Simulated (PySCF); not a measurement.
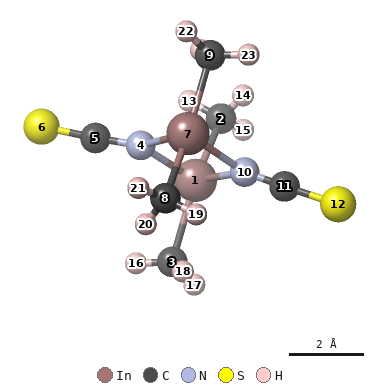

This is the input geometry for a relaxation of C$_{6}$H$_{12}$In$_{2}$N$_{2}$S$_{2}$. The picture is a ball-and-stick view, seen from a free direction.

The start comes from GFN2-xTB. Its atoms were then displaced at random by about 0.03 Å.

Level of theory: PBE0-D3(BJ)/def2-SVP geometry optimisation, gas phase (PySCF 2.14.0, density-fitted response routines).

```xyz
24

In   -1.4217    0.7443    0.2751
C    -1.6908    0.7810    2.4737
C    -2.2316    1.3113   -1.8206
N    -0.6344   -1.3078   -0.1135
C    -1.3394   -2.3647   -0.2656
S    -2.1273   -3.6690   -0.4094
In    1.5411   -0.8436   -0.2165
C     1.8186   -0.7705   -2.4437
C     2.0551   -1.3117    1.9418
N     0.7468    1.2996    0.1124
C     1.3265    2.3347    0.0638
S     2.1579    3.6930    0.0077
H    -2.2869   -0.0787    2.7517
H    -0.7152    0.8041    2.9127
H    -2.2307    1.6402    2.8248
H    -2.8047    0.5504   -2.1340
H    -2.7226    2.2866   -1.8016
H    -1.3116    1.4285   -2.4031
H     2.3825    0.0491   -2.6818
H     0.7036   -0.6600   -2.8483
H     2.1914   -1.7008   -2.8134
H     2.5756   -2.3583    1.9075
H     2.7433   -0.5190    2.2054
H     1.1169   -1.3394    2.4350
```

Predict the outcome.

H21 moves most after the best rigid fit: 0.36 Å. Largest moves by element: H 0.36 Å, C 0.26 Å, In 0.15 Å, N 0.11 Å, S 0.08 Å. Among the contacts that change: In1–C3 2.317 → 2.143 Å, In7–C9 2.267 → 2.142 Å, In7–C8 2.246 → 2.142 Å, C3–H16 1.003 → 1.100 Å. Bond angles that change, for instance: C8–In7–C9 157.3° → 145.0°, H23–C9–H24 117.9° → 109.1°, In7–C9–H23 103.0° → 109.6°. Over 9 geometry steps the energy falls by 31.7 kcal/mol.

The structure at the end:

```xyz
24

In   -1.5302    0.8462    0.2728
C    -1.8413    0.8422    2.3926
C    -2.3380    1.4225   -1.6266
N    -0.7413   -1.2767   -0.1256
C    -1.3471   -2.3103   -0.2720
S    -2.1427   -3.6614   -0.4633
In    1.5120   -0.8509   -0.2296
C     1.9660   -0.9154   -2.3218
C     2.2010   -1.3656    1.7319
N     0.7136    1.2863    0.0610
C     1.3111    2.3341    0.0157
S     2.0955    3.7038   -0.0451
H    -2.4362   -0.0388    2.6735
H    -0.8618    0.7867    2.8878
H    -2.3650    1.7489    2.7256
H    -3.0325    0.6467   -1.9809
H    -2.8705    2.3815   -1.5649
H    -1.5080    1.5140   -2.3410
H     2.6552   -0.0962   -2.5737
H     1.0321   -0.7846   -2.8860
H     2.4276   -1.8723   -2.6021
H     2.6835   -2.3527    1.7420
H     2.9219   -0.6114    2.0787
H     1.3373   -1.3772    2.4112
```

After the run, drawn alike:

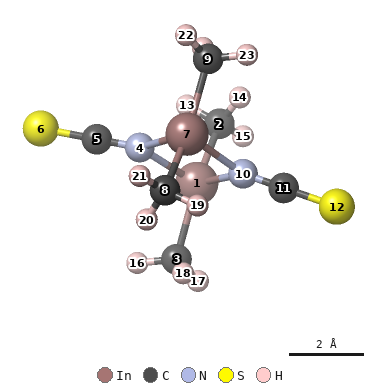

The PBE0-D3(BJ)/def2-SVP geometry optimisation behind this (24 atoms in its input) took 3.3 min on 2 threads of AMD EPYC 9R45, with a peak memory of 2.1 GiB. The host was shared, so the time is rough.
